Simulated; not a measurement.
```sh
dft run in.yaml --threads 2 --pin off --events-out ev --progress --plain --max-ram 4352MiB
```

```yaml
crystal:
  periodic: [false, false, false]
  atoms:
    - {symbol: B, position_ang: [-0.469553, 0.778342, -0.420027]}
    - {symbol: B, position_ang: [0.702477, 0.669490, 0.842055]}
    - {symbol: O, position_ang: [0.729763, -0.689410, 0.714066]}
    - {symbol: C, position_ang: [-0.258743, -0.787338, -0.373233]}
    - {symbol: H, position_ang: [-1.170432, 1.457953, -1.102775]}
    - {symbol: H, position_ang: [1.382109, 1.235720, 1.646791]}
    - {symbol: H, position_ang: [-1.108255, -1.402051, -0.055785]}
    - {symbol: H, position_ang: [0.192633, -1.262707, -1.251092]}
basis:
  gaussian: {orbitals: def2-TZVPP}
hamiltonian: {xc: {name: B3LYP}, dispersion: d4}
```

Work out the structure from the coordinates.

Formula CH₄B₂O. Its SMILES string is `B1BOC1`. Independent rings (smallest set): 1 of 4 members. Among its groups: B–H bond. The point group is Cs. Coordination, clear cases only: 1 O bent.

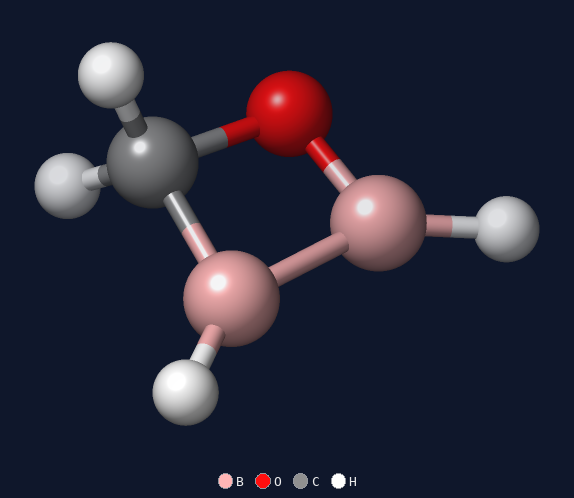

Timing: the B3LYP-D4/def2-TZVPP run behind this (8 atoms in its input) took 2.3 s of wall time on 2 threads of Intel Xeon 6975P-C. The host was shared, so the time is rough. The program was a development build.
